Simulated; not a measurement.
# The potential across Ta(321)

A slab of Ta(321) between vacuum on both sides (PBE, 22 × 8 k-points in the plane). The curve is the electrostatic potential energy of an electron, averaged over planes parallel to the surface; zero is the Fermi level.

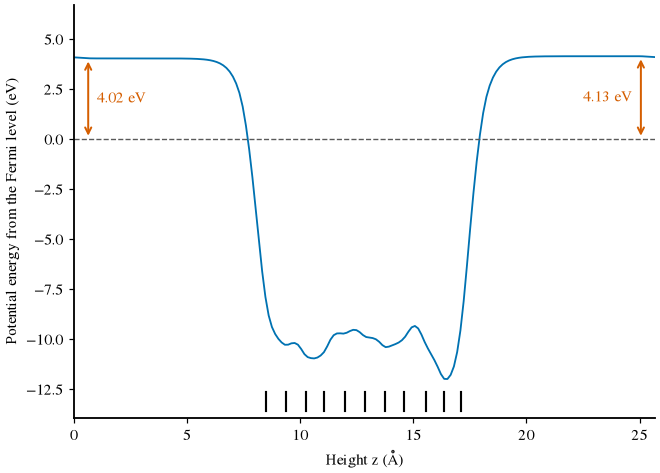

Away from the slab the potential is flat, and its height above the Fermi level is the work function: 4.13 eV on the upper face and 4.02 eV on the lower one. The difference of 0.11 eV is the step that the slab's dipole makes between its two sides. The ticks at the foot mark the 11 atomic layers, 8.6 Å from the first to the last. Near the lower face the layers keep the bulk's spacing, near the upper one they are relaxed. Near the atoms the curve depends on how their cores are smoothed; only its flat parts count here.

Unless a measurement is named, the values are calculated.

Run time: 2.1 min on 4 threads of Intel Xeon Platinum 8488C (Sapphire Rapids), shared host (SCF and DOS, PBE, Ta, 11 atoms, k-mesh 22×8×1, cutoff 420 eV).
